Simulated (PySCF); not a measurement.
C$_{7}$H$_{18}$AlN (AlMe2(dmp))

```xyz
27

Al    0.7725    0.7542    0.4989
C     0.4906    0.6945    2.4628
H    -0.5725    0.7255    2.7605
H     0.9619    1.5775    2.9309
H     0.9454   -0.1870    2.9474
C     2.6108    0.3424   -0.1190
H     2.7513    0.3987   -1.2117
H     2.9473   -0.6592    0.2053
H     3.3275    1.0556    0.3256
C    -0.4151    2.0286   -0.5001
C    -1.4653    1.1843   -1.2365
C    -1.7036   -0.1325   -0.5063
N    -0.4251   -0.8278   -0.2358
C    -0.6051   -1.9092    0.7323
C     0.1593   -1.3579   -1.4701
H    -0.9150    2.6829    0.2366
H     0.0998    2.7046   -1.2016
H    -1.1383    0.9717   -2.2686
H    -2.4420    1.6887   -1.3441
H    -2.1629    0.0736    0.4744
H    -2.3870   -0.8096   -1.0544
H     0.3670   -2.3704    0.9563
H    -1.2846   -2.6867    0.3382
H    -1.0192   -1.5072    1.6657
H     0.3562   -0.5445   -2.1791
H    -0.5216   -2.0893   -1.9427
H     1.1153   -1.8473   -1.2444
```

Geometry: PBE0-D3(BJ)/def2-SVP.

Level of theory: PBE0/pcSseg-1 Al:pcSseg-2, SCF density, gas phase, non-relativistic in PySCF 2.14.0.

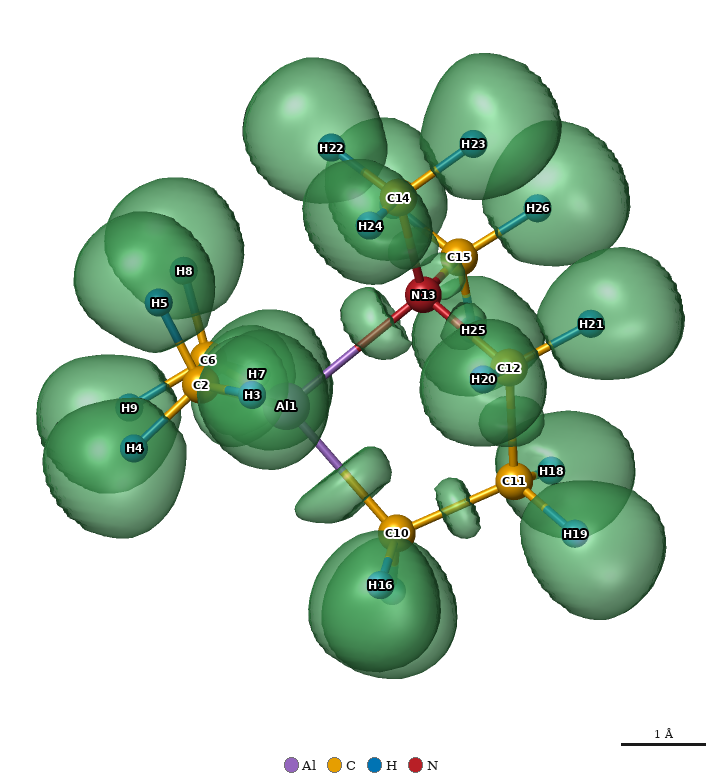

Figure 1. Isosurface of the electron localisation function at 0.85 (green), seen across its widest extent. Only the valence region is drawn (cores and ρ < 0.01 e/Å³ removed).

**Where are the electrons localised?**

The ELF exceeds this value in three regions between bonded Al–C atoms (shared pairs), two regions between bonded C–C atoms (shared pairs), three regions between bonded C–N atoms (shared pairs), 18 regions around hydrogen nuclei and one lobe of the valence shell of N pointing towards Al. Profiles from the grid: C–N (1.46 Å): the ELF peaks at about 0.95 between the atoms, as expected for a covalent bond. C–C (1.52 Å): the ELF peaks at about 0.95 between the atoms; a covalent bond.

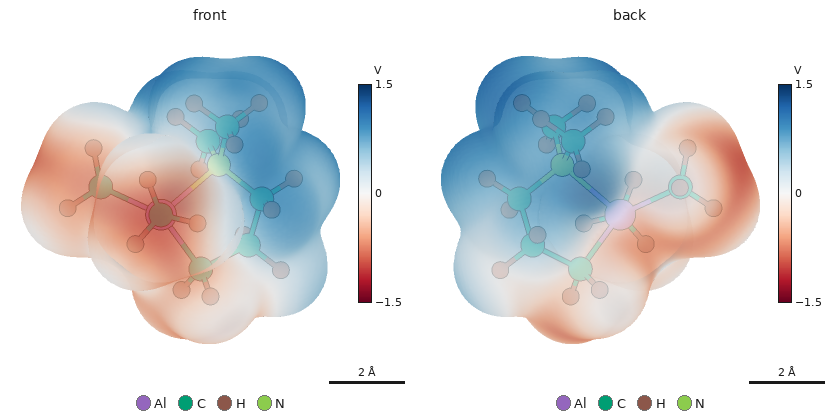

Figure 2. The molecular electrostatic potential painted on the density surface at 0.002 e/bohr³, seen from the front and from behind; red is negative and blue positive.

**Describe the electrostatic potential map.**

The most negative region (about −0.9 V) lies over C2 and C6, the most positive (about +1.1 V) over the Al and H atoms.

**What dipole moment does the calculation give?**

Its dipole moment is 4.11 D.

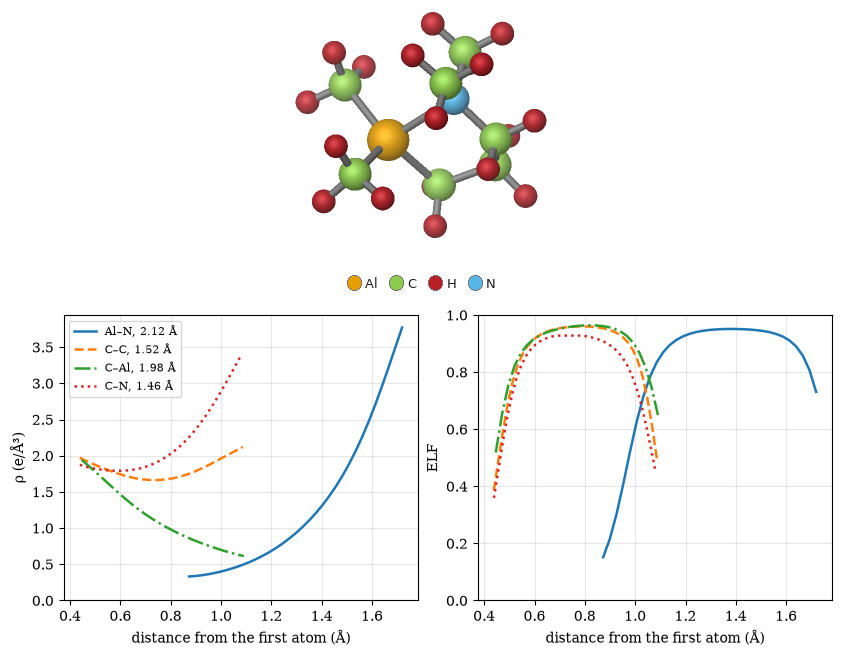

Figure 3. Electron density and ELF along straight lines between neighbouring atoms. The curves leave out the atomic cores. The structure is drawn too.

**Compare the contacts.**

Al–N (2.12 Å): ρ at the midpoint is about 0.46 e/Å³; the ELF peaks at about 0.95 in the valence shell of N, 0.7 Å from its nucleus, and is about 0.80 at the midpoint.
C–C (1.52 Å): ρ is about 1.7 e/Å³ halfway; the ELF peaks at about 0.95 between the atoms (a shared electron pair).
C–Al (1.98 Å): the density is about 0.71 e/Å³ at the midpoint; the ELF peaks at about 0.95 between the atoms (a polar covalent bond).
C–N (1.46 Å): the density is about 1.9 e/Å³ at the midpoint; the ELF peaks at about 0.95 between the atoms (a covalent bond).

Timing: the PBE0/pcSseg-1 Al:pcSseg-2 NMR shielding run behind this (27 atoms in its input) took 88 s of wall time on one thread of Arm Neoverse V1, with a peak memory of 1.3 GiB. The host was shared with other jobs, which can slow a run.
